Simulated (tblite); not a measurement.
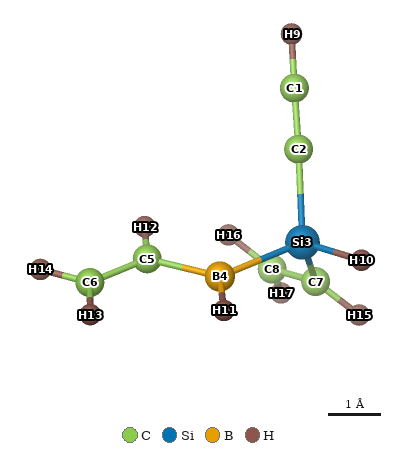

This is the input geometry for a relaxation of C6H9BSi. A ball-and-stick model, seen at a tilt.

Computed with GFN2-xTB geometry optimisation, gas phase (tblite 0.8.0).

```xyz
17

C    -1.8046    2.6715   -0.0058
C    -1.3489    1.6902   -0.5190
Si   -0.6267    0.1908   -1.2621
B     1.2339    0.0381   -0.7776
C     1.6605    0.0405    0.7468
C     2.9358   -0.0771    1.0976
C    -1.5784   -1.2969   -0.7258
C    -1.7461   -1.5788    0.5737
H    -2.2201    3.5393    0.4394
H    -0.7276    0.2999   -2.7247
H     2.0468   -0.0579   -1.6220
H     0.8962    0.1507    1.5057
H     3.7245   -0.1864    0.3714
H     3.2134   -0.0638    2.1489
H    -2.0052   -1.9445   -1.4763
H    -1.3502   -0.9399    1.3569
H    -2.3103   -2.4636    0.8630
```

**What does the optimiser find from here?**

H16 moves most after the best rigid fit: 1.46 Å. By element the largest moves are H 1.46 Å, C 0.76 Å, B 0.24 Å, Si 0.16 Å. Some distances before and after: Si3–C7 1.846 → 1.900 Å, C2–Si3 1.823 → 1.863 Å, B4–C5 1.583 → 1.546 Å, Si3–B4 1.929 → 1.963 Å. Bond angles that change, for instance: B4–Si3–H10 108.8° → 117.6°, C2–Si3–C7 109.9° → 105.3°, C2–Si3–H10 108.5° → 104.1°. Among other motions, groups turn about Si3–C7 by about 50°, Si3–B4 by about 35°. The energy falls by 0.226 eV in 129 geometry steps.

Final geometry:

```xyz
17

C    -1.7621    2.4027    0.4305
C    -1.2954    1.5045   -0.2188
Si   -0.5173    0.1095   -1.1773
B     1.3791   -0.1462   -0.7379
C     1.9738    0.4042    0.5784
C     3.2105    0.1330    1.0043
C    -1.5199   -1.4365   -0.7155
C    -2.4276   -1.4940    0.2443
H    -2.1839    3.1885    0.9904
H    -0.8606    0.4065   -2.5900
H     2.1004   -0.7516   -1.4407
H     1.3633    1.0338    1.2195
H     3.8795   -0.4881    0.4285
H     3.6068    0.5060    1.9376
H    -1.3086   -2.3380   -1.2807
H    -2.6734   -0.6257    0.8341
H    -2.9717   -2.3966    0.4835
```

The end point in the same view:

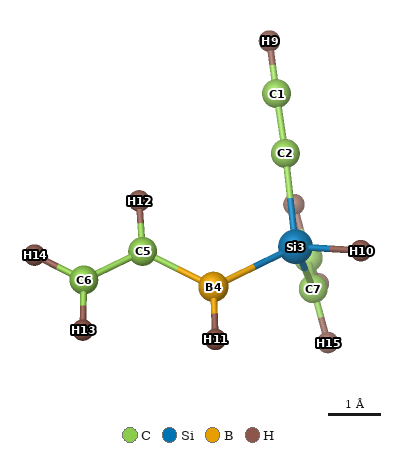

The GFN2-xTB geometry optimisation behind this (17 atoms in its input) took 0.98 s of wall time on one thread of Arm Neoverse V1, with a peak memory of 0.18 GiB. The host was shared with other jobs.
